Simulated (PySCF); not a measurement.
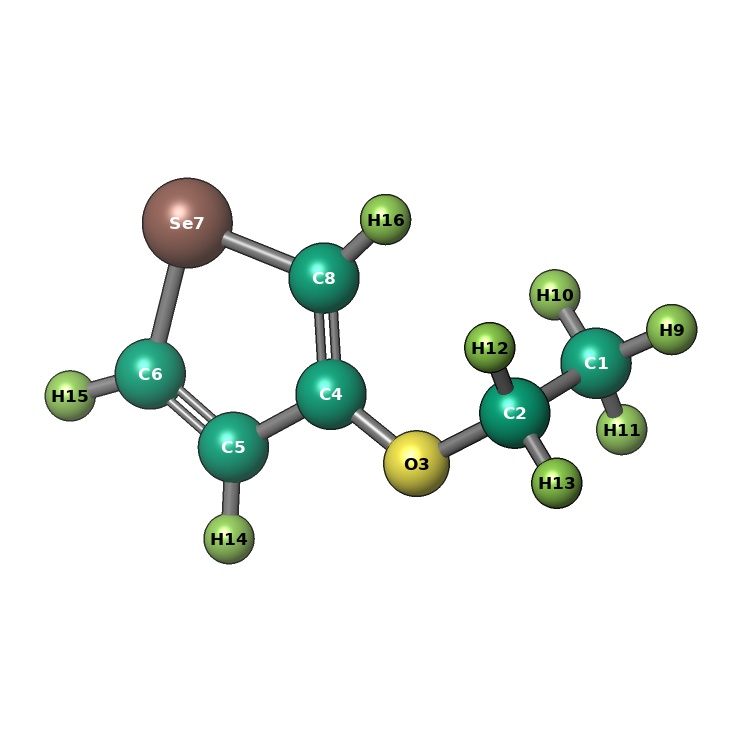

Computed geometry: GFN2-xTB optimisation. No frequency run is at hand to confirm it as a minimum. Electric field gradients from the ground-state density, B3LYP/pcJ-1 (pcSseg-1 on Se) (PySCF 2.14.0), non-relativistic apart from any core potentials.

Give the largest field-gradient component, the quadrupole coupling constant and the asymmetry for 17O at O3 (Q = −25.6 mb), 2H at H9 (Q = 2.86 mb), 2H at H10 (Q = 2.86 mb).

```json
{"atom": "O3", "V_zz (a.u.)": "1.899", "e²qQ/h (MHz)": "−11.42", "η": "0.70"}
{"atom": "H9", "V_zz (a.u.)": "0.307", "e²qQ/h (MHz)": "0.206", "η": "0.03"}
{"atom": "H10", "V_zz (a.u.)": "0.301", "e²qQ/h (MHz)": "0.202", "η": "0.03"}
```

The geometry is semi-empirical. Around Se such bond lengths and angles can be off by a tenth of an ångström or more and by several degrees, and values that hang on the shape move with them.

The PySCF run behind this (16 atoms in its input) took 2.8 min (wall time) on one thread of Intel Xeon at 2.7 GHz, with a peak memory of 1.5 GiB. The host was shared with other jobs.
